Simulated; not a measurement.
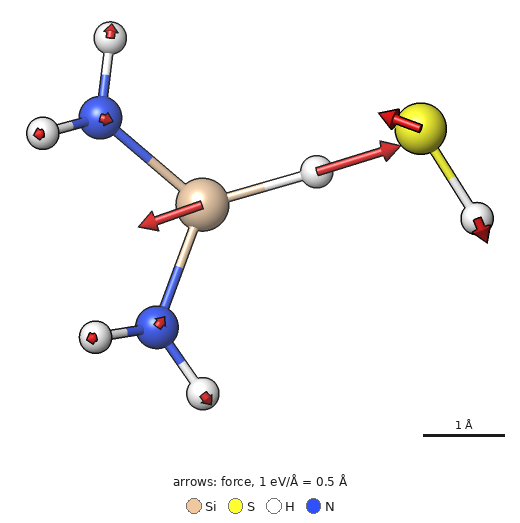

Starting geometry of SiN2H6S with the computed forces as red arrows. The picture is a ball-and-stick view, seen face on.

The reaction that was planned forms S2–H3 and breaks Si1–S2, Si1–H3 (atoms numbered from 1 in input order).

Level of theory: RKS PBE0-D4/def2-SVP. Set-up: held fixed: the distance between atoms 2 (S) and 3 (H), the distance between atoms 1 (Si) and 2 (S), the distance between atoms 1 (Si) and 3 (H), counting from 1; force threshold 0.04 eV/Å; at most 150 steps.

Q: What follows when this structure is relaxed?

A: It isn't relaxed: the largest force vector, on an H atom, is 2.24 eV/Å. The final displacements have little in common with the starting forces (cosine between the two patterns 0.04). After 8 accepted moves (9 points after the start) the energy has fallen by 1.48 kcal/mol. The largest force component left free by the constraints goes from 0.65 to 0.0099 eV/Å. The line search rejected the trial step at point 8 of the run, counted from 0. The forces were under the threshold at step 5 (counted from 0), but the run went on from there. An H atom moves most after the best rigid fit: 0.39 Å. Largest moves by element: H 0.39 Å, S 0.13 Å, N 0.12 Å, Si 0.05 Å. Some distances before and after: H–S 1.328 → 1.353 Å, H–N 1.006 → 1.013 Å. Bond angles that change, for instance: H–Si–N 122.2° → 118.8°, H–Si–N 123.7° → 120.5°, N–Si–N 105.3° → 108.3°.

Cost: the PBE0-D4/def2-SVP run behind this (10 atoms in its input) took 21 s (wall time) on 4 threads of Arm Neoverse N1. Command: `dft run in.yaml --threads 4 --pin off --events-out ev --progress --plain --max-ram 9574MiB`. The host was shared, so the time is rough. The program was a development build.
